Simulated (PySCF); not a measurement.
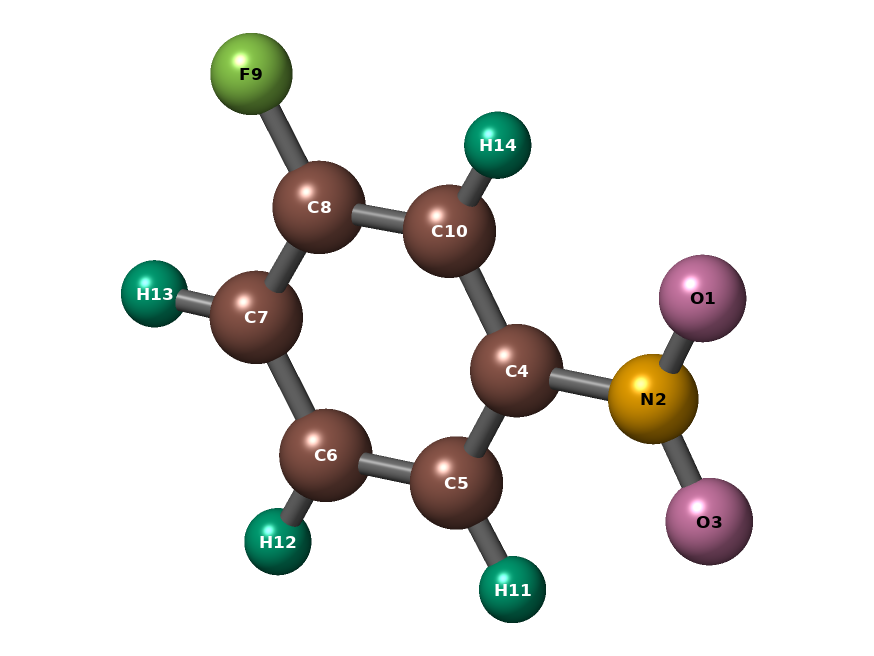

The computed structure is the end point of a GFN2-xTB optimisation. No frequency run is at hand to confirm it as a minimum. Properties computed with B3LYP/pcJ-1 indirect spin-spin coupling, non-relativistic, gas phase (PySCF 2.14.0). Isotopes: 13C, 19F, 1H, 15N, 17O.

Give the spin–spin coupling constants of these pairs, with the number of bonds between them: C8/F9, C7/F9, F9/C10, C4/F9, C6/F9, F9/H14, F9/H13.

| pair | bonds apart | J (Hz) |
| --- | --- | --- |
| C8, F9 | 1 | −318.2 |
| C7, F9 | 2 | 18.4 |
| F9, C10 | 2 | 22.0 |
| C4, F9 | 3 | 4.0 |
| C6, F9 | 3 | 4.9 |
| F9, H14 | 3 | 9.3 |
| F9, H13 | 3 | 8.0 |

Density functionals are unreliable for couplings to fluorine, so those rows may be far off.

Cost: the B3LYP/pcJ-1 indirect spin-spin coupling run behind this (14 atoms in its input) needed 46 s of wall time on one thread (processor not recorded).
